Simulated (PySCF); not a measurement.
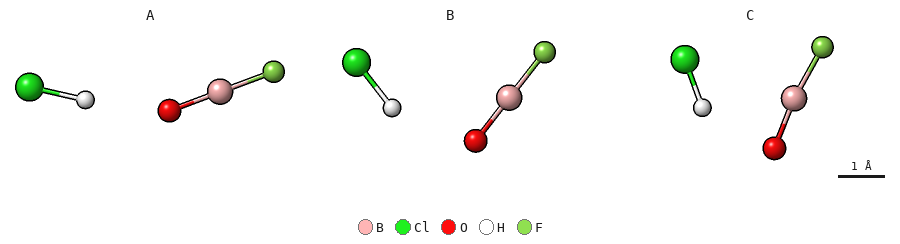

3 geometries from one relaxation of BHOClF (started from a transition state, displaced along its imaginary mode), in shuffled order. The picture is a ball-and-stick view, seen at a tilt.

All numbers below come from PySCF, RKS PBE0-D4/def2-TZVP, density fitting. 

Order the frames from highest to lowest energy.

C, B, A. They are steps 0, 16, 41, at +0.674 eV, +0.029 eV relative to the last. Over 41 geometry steps the energy falls by 0.674 eV. The Cl atom moves most after the best rigid fit: 1.38 Å. Largest moves by element: Cl 1.38 Å, F 1.28 Å, O 0.85 Å, B 0.60 Å, H 0.42 Å. Among the contacts that change: B–Cl 2.615 → 4.284 Å, Cl–H 1.150 → 1.292 Å, B–F 1.299 → 1.277 Å, B–O 1.187 → 1.207 Å. Among the angles between lasting bonds that change: O–B–F 172.2° → 179.8°.

Cost: a run of the PBE0-D4/def2-TZVP calculation behind this (5 atoms in its input) took 3.5 min (wall time) on 4 threads of Arm Neoverse V1. The host was shared with other jobs, which can slow a run.
